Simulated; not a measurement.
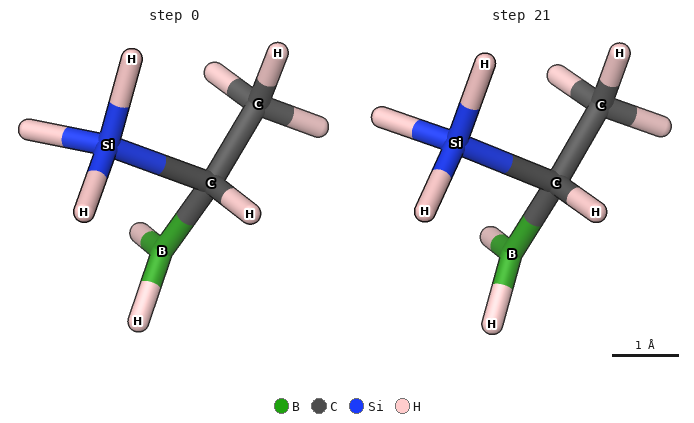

The structure of C2H9BSi before (left) and after (right) a relaxation, at one scale.

A stick model, seen from a free direction.

The start comes from PBE-D4/def2-SVP.

Theory: RKS PBE0-D4/def2-TZVP.

Input
```yaml
crystal:
  periodic: [false, false, false]
  atoms:
    - {symbol: B, position_ang: [-0.865457, 1.035376, -0.842364]}
    - {symbol: C, position_ang: [0.386230, 0.350166, -0.269604]}
    - {symbol: C, position_ang: [0.866269, 0.694027, 1.147390]}
    - {symbol: Si, position_ang: [-0.314712, -1.459844, -0.361815]}
    - {symbol: H, position_ang: [-1.123906, 0.956551, -2.032350]}
    - {symbol: H, position_ang: [-1.671451, 1.573123, -0.101242]}
    - {symbol: H, position_ang: [1.217031, 0.269497, -1.006985]}
    - {symbol: H, position_ang: [1.308516, 1.711416, 1.171184]}
    - {symbol: H, position_ang: [1.634428, -0.010817, 1.527947]}
    - {symbol: H, position_ang: [0.022751, 0.694015, 1.868561]}
    - {symbol: H, position_ang: [-0.271850, -1.984743, -1.767679]}
    - {symbol: H, position_ang: [-1.726018, -1.556959, 0.156211]}
    - {symbol: H, position_ang: [0.558468, -2.306609, 0.525544]}
basis:
  gaussian: {orbitals: def2-TZVP}
hamiltonian: {xc: pbe0, dispersion: d4}
relax: {f_tol: 0.005, max_steps: 150}
```

Launched with:
```bash
dft run in.yaml --threads 4 --pin off --events-out ev --progress --plain --max-ram 10444MiB
```

**Summarise the run.**

The energy falls by 1.11 kcal/mol in 20 accepted moves (21 points after the start). Largest force component: 0.49 eV/Å at the start, 0.0017 eV/Å at the end. The line search rejected the trial step at point 15 of the run, counted from 0. The forces were under the threshold at step 6 (counted from 0), but the run went on from there. The atom that moves furthest after the best rigid fit is H12 (0.21 Å). By element the largest moves are H 0.21 Å, C 0.06 Å, B 0.05 Å, Si 0.04 Å. Near-neighbour distances that change, for instance: C2–Si4 1.943 → 1.911 Å, B1–H5 1.220 → 1.199 Å, Si4–H12 1.507 → 1.488 Å, C3–H10 1.110 → 1.093 Å. Bond angles that change, for instance: B1–C2–Si4 96.0° → 100.2°.

Cost: the PBE0-D4/def2-TZVP relaxation behind this (13 atoms in its input) needed 40 s on 4 threads of Intel Xeon Platinum 8581C. The host was shared with other jobs. The program was a development build.
